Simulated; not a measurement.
```xyz
8

C    -0.2945   -2.2354   -0.0854
Cl    1.3480   -2.4038    0.3504
Cl   -0.4219   -2.0828   -1.7813
H    -0.6987    0.4874    0.6600
C    -0.1263    1.3439    0.3032
H     0.6546    1.0059   -0.3780
H     0.3296    1.8538    1.1514
H    -0.7906    2.0309   -0.2204
```

The reactant side of a reaction path; geometry: PBE0-D4/def2-TZVP.

All numbers below come from RKS PBE0-D4/def2-TZVPP.

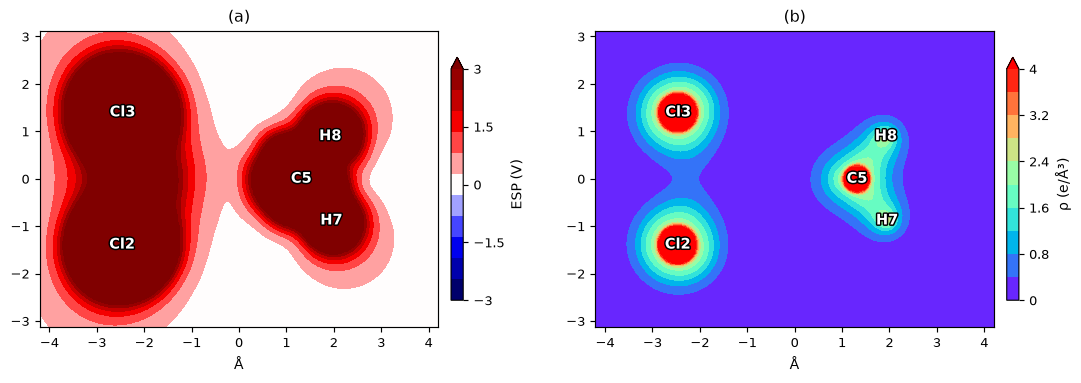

CCl₂···CH₄. (a) electrostatic potential; (b) total electron density on the plane of atoms H7, C5 and H8.

Describe what can be read from this map.

- The plane passes through Cl, C and H nuclei.
- C–H (1.09 Å): the density is about 2 e/Å³ at the midpoint.
- The potential has no marked negative region in this plane.

The PBE0-D4/def2-TZVPP run behind this (8 atoms in its input) took 0.65 s on 4 threads of AMD EPYC 9B45. The host was shared with other jobs. The program was a development build.
